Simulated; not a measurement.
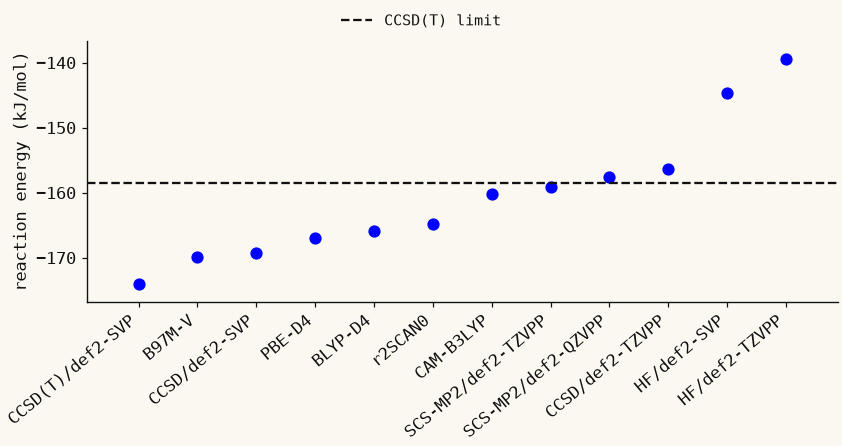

Electronic reaction energy of CH₆BNSi (B1CN[SiH2]1) → CH₆BNSi (CB1N[SiH2]1) (SMILES in brackets) at several levels (functionals in def2-TZVPP unless a basis is named), isolated molecules at PBE0-D4 triple-zeta geometries, minima by their frequencies, no zero-point or thermal terms. The line is frozen-core CCSD(T) at the basis limit (MP2 extrapolated from triple and quadruple zeta, plus CCSD(T) less MP2 in a smaller set). No dispersion term is added to r2SCAN0 and CAM-B3LYP. The distance of CCSD(T)/def2-SVP, CCSD/def2-SVP, SCS-MP2/def2-TZVPP, SCS-MP2/def2-QZVPP, CCSD/def2-TZVPP and HF/def2-SVP to the limit includes basis error.

Question: Which level comes closest to the line (CCSD(T) limit), and which misses most?

Answer: Closest SCS-MP2/def2-TZVPP (−159.1 kJ/mol), against −158.6 kJ/mol; farthest HF/def2-TZVPP (−139.5 kJ/mol).

Question: What range do the values span, the line included?

Answer: From −174.1 kJ/mol (CCSD(T)/def2-SVP) to −139.5 kJ/mol (HF/def2-TZVPP).
